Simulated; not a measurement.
Single-point calculation of VN

VN (2 atoms in the cell), computed with DFT, PBE, PAW with the program's default frozen-core files, scalar-relativistic, no spin polarisation.

Its volume is 0.86 times that of the source entry. It belongs to a series of runs on one base structure; here: volume scaled by 0.86, to set the pressure. Figures and captions count atoms from 1; the log counts them from 0 in places.

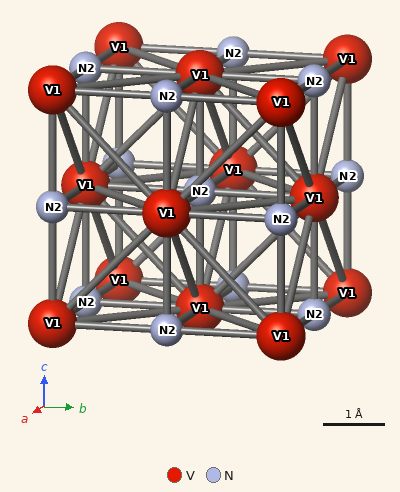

The structure (ball-and-stick view of the cell 4 times as large as that of the calculation, set on its symmetry axes, seen slightly off an axis; atoms are numbered from 1 in the order of the input). Near neighbours in the crystal (not all of them lie inside the picture): V has 6 N at 1.96 Å and 12 V at 2.77 Å; N has 6 V at 1.96 Å.

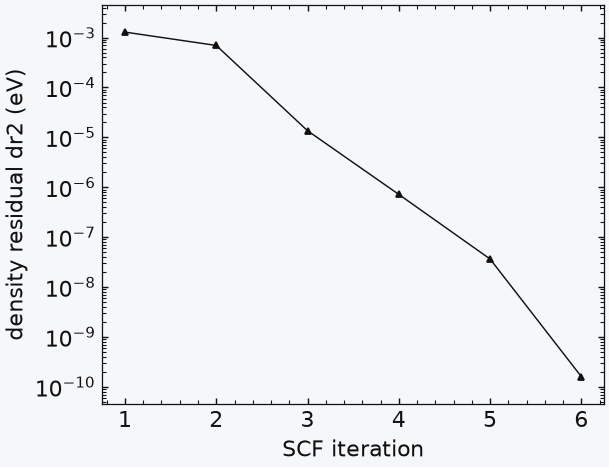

Convergence of the self-consistent field: density residual dr2 against the SCF iteration. The residual falls at every step.

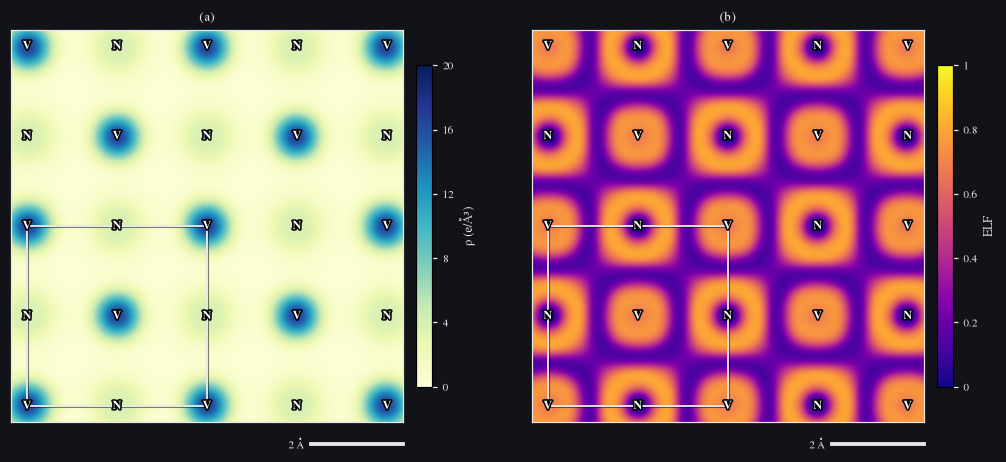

(a) valence charge density (pseudo); (b) ELF on the (001) plane of the conventional cell. V–N (1.96 Å): ρ is about 0.71 e/Å³ halfway; the ELF is about 0.20 at the midpoint (no shared pair; the contact is polar). V–V (2.77 Å): ρ is about 0.29 e/Å³ halfway; the ELF is about 0.20 at the midpoint (no localised pair between them). Away from the nuclei the density in this plane falls to 0.29 e/Å³ at its lowest. The strong features right at V lie inside the PAW spheres (semicore, d or f shells) and say nothing about bonding. In a PAW calculation such maps are meaningful between the atoms, not at the nuclei.

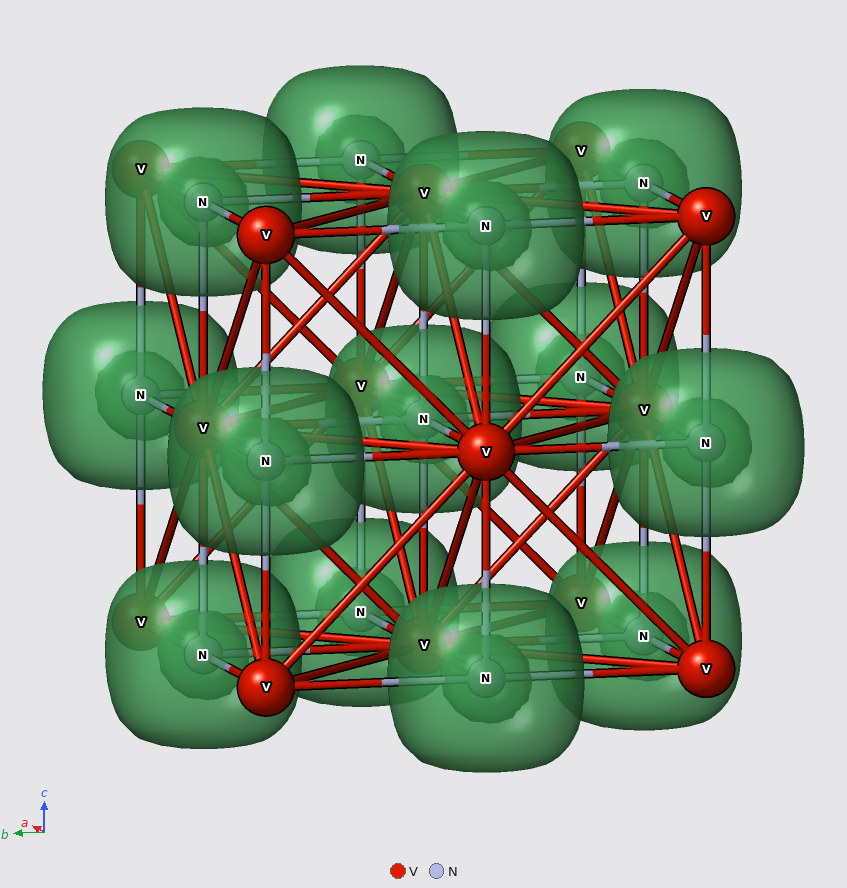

Isosurface of the ELF at 0.6 (green), seen at an oblique angle. Only the valence region is drawn (cores and ρ < 0.01 e/Å³ removed). Sticks mark near contacts. The outline is the cell set on symmetry axes. Along the contacts the grid gives the following. V–N (1.96 Å): the ELF is about 0.20 at the midpoint; a polar contact without a shared pair, in a metal. V–V (2.77 Å): the ELF is about 0.20 at the midpoint (no localised pair between them).

The input and output of the run follow.

Input file:
```yaml
crystal:
  lattice:
    - [0.0, 1.9580850862, 1.9580850862]
    - [1.9580850862, 0.0, 1.9580850862]
    - [1.9580850862, 1.9580850862, 0.0]
  atoms:
    - { symbol: V, position: [0.0, 0.0, 0.0] }
    - { symbol: "N", position: [0.5, 0.5, 0.5] }
kpoints:
  mp_grid: { grid: [16, 16, 16] }
scf:
  occupations: { method: fermi_dirac, width: 0.1 }
hamiltonian:
  xc: pbe
  pseudopotentials: { kind: paw }
output:
  forces: true
  stress: true
  eigenvalues: true
  write_density: true
  write_potential: true
  elf: true
  volumetric_format: npy
```

Launch command:
```bash
dft run input.yaml --threads 1 --pin off --max-ram 3584MiB --backend cpu --events-out ev --progress --plain --runs-dir out
```

The program's output:
```
Engine: dft, aarch64-unknown-linux-gnu
Pseudopotentials: kind: paw
Pseudopotential: V, paw, valence charge 13, recommended cutoff 420 eV (normal), V.paw
Pseudopotential: N, paw, valence charge 5, recommended cutoff 420 eV (normal), N.paw
Functional definition: PBE
  parameter kappa = 0.804
  parameter beta = 0.06672455060314922
  exchange = pbe_x(kappa = kappa, mu = beta*pi^2/3)
  correlation = pbe_c(beta = beta)
Crystal: 2 atoms, lattice volume = 15.015 Å³
Basis set: ecut = 420 eV, 283 PW (Γ), exchange–correlation on 40×40×40 points (8 copies of the dense FFT grid, shifted against one another)
Bands: 13, of which v1, the nominal top of the filled ones, is band 9 counted from 1 (8 counted from 0)
Symmetry: 48 space group operations
Space group: Fm-3m (ITA 225), of the structure as read, at distance tolerance 2.5e-5 Å
k-points: 145 of 4096
Non-local potential: V, projectors of the file, l = 0: 3, l = 1: 2, l = 2: 3, l = 3: 1
Non-local potential: N, projectors of the file, l = 0: 2, l = 1: 2, l = 2: 1
PAW form: soft (Blöchl's): semilocal exchange-correlation on the pseudo side does not see the compensation charge
PAW one-centre angular grid: V, 590 points (default); XC on 64 Gauss nodes
PAW one-centre angular grid: N, 110 points (default); XC on 64 Gauss nodes
Initial density: superposition of atomic densities (neutral atoms: chi_scale 0, normalization atom), corrected by the library's trained network
Initial wavefunctions: pseudopotential atomic-orbital guess
Functional: x = pbe(κ = 0.804, μ = 0.2195149727645171), c = pbe(β = 0.06672455060314922)
SCF iter   1: F=—  HF=-3297.944768 eV  |F-HF|=—  |Δ(HF+E_count)|=         —  Δρ=3.73e-3  dr2=1.29e-3  ethr=1.77e-3  ⟨swp⟩=4.6  Hψ=20347  notcnv=0
automatic band count: the SCF goes on with 17 bands, as 13 were too few: the levels above may hold too much charge
preconditioner: auto → none  [metal: Δε(μ)=0.009 eV  Ē_g=16.559 eV  σ=0.100 eV  W_gap=0.02  n_scr=8 (ndim 8)  ℏωp=30.3 eV  f_vac=0.000  D(μ)=1.28/eV (n_scr^D=14)  sad-step TF]
SCF iter   2: F=—  HF=-3297.944991 eV  |F-HF|=—  |Δ(HF+E_count)|=   2.23e-4  Δρ=2.45e-3  dr2=6.96e-4  ethr=7.17e-6  ⟨swp⟩=1.0  Hψ=3625  notcnv=0
SCF iter   3: F=—  HF=-3297.945089 eV  |F-HF|=—  |Δ(HF+E_count)|=   9.85e-5  Δρ=3.39e-4  dr2=1.36e-5  ethr=3.87e-6  ⟨swp⟩=1.2  Hψ=2423  notcnv=0
SCF iter   4: F=—  HF=-3297.945094 eV  |F-HF|=—  |Δ(HF+E_count)|=   4.96e-6  Δρ=8.93e-5  dr2=7.19e-7  ethr=7.56e-8  ⟨swp⟩=2.6  Hψ=3633  notcnv=0
iter 5 did not close the SCF: its close was put off for the readings that it lacked (scf_convergence_deferred on its scf_iter line)
SCF iter   5: F=-3297.945094 eV  HF=-3297.945094 eV  |F-HF|=2.26e-8  |Δ(HF+E_count)|=   3.33e-7  Δρ=2.15e-5  dr2=3.65e-8  ethr=3.99e-9  ⟨swp⟩=2.5  Hψ=3525  notcnv=0
SCF iter   6: F=-3297.945094 eV  HF=-3297.945094 eV  |F-HF|=1.23e-10  |Δ(HF+E_count)|=   6.34e-9  Δρ=1.49e-6  dr2=1.60e-10  ethr=2.03e-10  ⟨swp⟩=6.9  Hψ=12373  notcnv=0
SCF 1 converged in 6 iterations: F = -3297.945094 eV  dr2 = 1.60e-10
  greatest PAW one-centre occupation: 1.000 electrons in one spin orbital (limit 2), on the V atom at site 0 (counted from 0), in its partial waves of l = 0
SCF converged after 6 iterations
Free energy (F): -3297.945094 eV
Harris-Foulkes:  -3297.945094 eV  (|F-HF|=1.23e-10)
Internal energy: -3297.902239 eV  (E = F + TS)
E sigma→0 (E₀):  -3297.923666 eV
Entropy (-TS):   -0.042855 eV (-21.428 meV/atom)
Fermi energy:    22.019492 eV
--- Per-component energies (eV) ---
  E_band       = -47.117414
  E_kinetic    = 480.317528
  E_local      = -831.597556  (includes V_loc(G=0)·N_el)
  E_nonlocal   = -0.256256
  E_hartree    = 385.042143
  E_xc         = -194.517438
  E_vxc        = -247.290272  (∫ρ·V_xc dr)
  E_paw        = -1241.176027  (= ΣΔE_a)
  E_vpaw       = -218.375077  (= ΣTr[D̂ρ^β])
  E_aug_tail   = 0.000368  (compensation charges beyond the density's cutoff)
  E_ewald      = -1895.715002
  E_smearing   = -0.042855  (= −TS)
  E_closure    = 0.000000  (closes the sum)
  Σ components = -3297.945094   (vs F -3297.945094, Δ=0.00e0)
--- Forces (eV/Å), atoms counted from 1 ---
  atom   1  V     -0.00000000    -0.00000000    -0.00000000
  atom   2  N      0.00000000    -0.00000000     0.00000000
  max |Σ_I F_I| component: 6.84e-30 eV/Å
--- Stress (GPa, compression-positive) ---
       65.252226      -0.000000       0.000000
       -0.000000      65.252226      -0.000000
       -0.000000       0.000000      65.252226
  P = ⅓ Tr σ = 65.2522 GPa (652.522 kbar)
--- Band table (eV; the first three rows and the last of 145) ---
  k-point 0: bands = ["-43.4323", "-16.9502", "-16.9502", "-16.9502", "2.8228", "19.4471", "19.4471", "19.4471", "20.0769", "20.0769", "20.0769", "21.4325", "21.4325", "29.8452", "36.3710", "43.7154", "43.7154"]
  k-point 1: bands = ["-43.4268", "-16.9852", "-16.9530", "-16.9530", "2.9238", "18.7218", "18.8525", "18.8525", "20.2526", "20.2526", "20.5752", "22.0038", "22.0038", "30.0450", "36.4300", "43.6159", "43.6159"]
  k-point 2: bands = ["-43.4112", "-17.0839", "-16.9610", "-16.9610", "3.2180", "17.5813", "17.9197", "17.9197", "20.5262", "20.5262", "21.1162", "23.1060", "23.1060", "30.5553", "36.4899", "43.2597", "43.2597"]
  k-point 144: bands = ["-43.2379", "-17.4580", "-17.4580", "-17.2539", "5.3562", "15.0071", "15.0071", "15.1072", "22.1805", "22.1805", "23.5924", "24.9974", "25.6015", "35.5607", "35.5607", "37.5024", "41.4303"]
```

File rho_z.tsv:
```
# z_ang	rho[e/angstrom^3]
# format = dft-planar-average/11
# lattice	0.000000000	1.958085086	1.958085086
# lattice	1.958085086	0.000000000	1.958085086
# lattice	1.958085086	1.958085086	0.000000000
# sites	2
# site	23	0.000000000	0.000000000	0.000000000
# site	7	1.958085086	1.958085086	1.958085086
0.000000	2.052813e0
0.138458	1.959901e0
0.276915	1.713393e0
0.415373	1.394937e0
0.553830	1.099808e0
0.692288	8.992873e-1
0.830745	8.167787e-1
0.969203	8.260890e-1
1.107660	8.736832e-1
1.246118	9.138007e-1
1.384575	9.278913e-1
1.523033	9.138007e-1
1.661490	8.736832e-1
1.799948	8.260890e-1
1.938405	8.167787e-1
2.076863	8.992873e-1
2.215320	1.099808e0
2.353778	1.394937e0
2.492235	1.713393e0
2.630693	1.959901e0
```

File v_z.tsv:
```
# z_ang	v_es[eV]	v_tot[eV]
# format = dft-planar-average/11
# xc	pbe
# density_cutoff_ev	1680
# datasets	V=:simpson_from_first_knot:soft	N=:simpson_from_first_knot:soft
# lattice	0.000000000	1.958085086	1.958085086
# lattice	1.958085086	0.000000000	1.958085086
# lattice	1.958085086	1.958085086	0.000000000
# sites	2
# site	23	0.000000000	0.000000000	0.000000000
# site	7	1.958085086	1.958085086	1.958085086
0.000000	7.553562e0	-7.180818e0
0.138458	7.630531e0	-7.036313e0
0.276915	7.889236e0	-6.597320e0
0.415373	8.393555e0	-5.861332e0
0.553830	8.928192e0	-5.109354e0
0.692288	9.262194e0	-4.604798e0
0.830745	9.430516e0	-4.322850e0
0.969203	9.461422e0	-4.247571e0
1.107660	9.300789e0	-4.438131e0
1.246118	8.964677e0	-4.844199e0
1.384575	8.766176e0	-5.079851e0
1.523033	8.964677e0	-4.844199e0
1.661490	9.300789e0	-4.438131e0
1.799948	9.461422e0	-4.247571e0
1.938405	9.430516e0	-4.322850e0
2.076863	9.262194e0	-4.604798e0
2.215320	8.928192e0	-5.109354e0
2.353778	8.393555e0	-5.861332e0
2.492235	7.889236e0	-6.597320e0
2.630693	7.630531e0	-7.036313e0
```

Summary:

- outcome: converged
- space group (tolerance 0.01 Å): Fm-3m (225)
- electrons treated: 18
- free energy: −3297.9451 eV
- Fermi energy: 22.019 eV
- pressure: 65.25 GPa
- largest force (length of the vector): under 0.001 eV/Å
- hardware: 1 thread of Arm Neoverse V1, 24 GiB of memory available, shared host
- wall time: 3.4 s
- peak memory: 0.31 GiB

The run has no spin polarisation, so a magnetic state may lie lower. The cell is under a pressure of 65 GPa at this level, so it is not at its equilibrium volume.
